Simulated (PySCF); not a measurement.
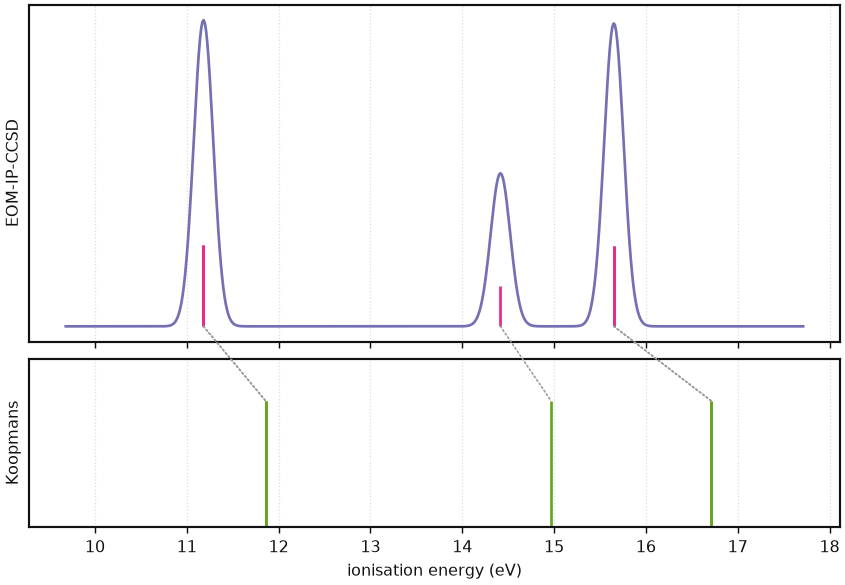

Valence photoelectron lines of CH₃Cl, SMILES CCl: vertical EOM-IP-CCSD/aug-cc-pVDZ (frozen core, PySCF, at a PBE0-D3(BJ)/def2-SVP geometry (no frequency check); 5 lines, one for each of the 5 highest orbitals, so a line of a deeper orbital can be missing among them) above, Hartree-Fock orbital energies with the sign turned below, non-relativistic; dotted lines join each line to its leading orbital. Stick heights are one-hole weights (summed over degenerate lines), not cross-sections; Gaussian width 0.25 eV.

Do correlation and relaxation change the order of the lines?

Not among these holes, which come in the order of the orbitals, HOMO, HOMO−1, HOMO−2, HOMO−3, HOMO−4.

List the lines.

| hole | EOM-IP-CCSD (eV) | Koopmans (eV) | one-hole weight |
| --- | --- | --- | --- |
| HOMO | 11.18 | 11.86 | 0.96 |
| HOMO-1 | 11.18 | 11.86 | 0.96 |
| HOMO-2 | 14.42 | 14.97 | 0.96 |
| HOMO-3 | 15.65 | 16.71 | 0.95 |
| HOMO-4 | 15.65 | 16.71 | 0.95 |

Note: small basis, so the lines can lie some tenths of an eV too low.

The PySCF run behind this (5 atoms in its input) took 30 s of wall time on one thread (processor not recorded).
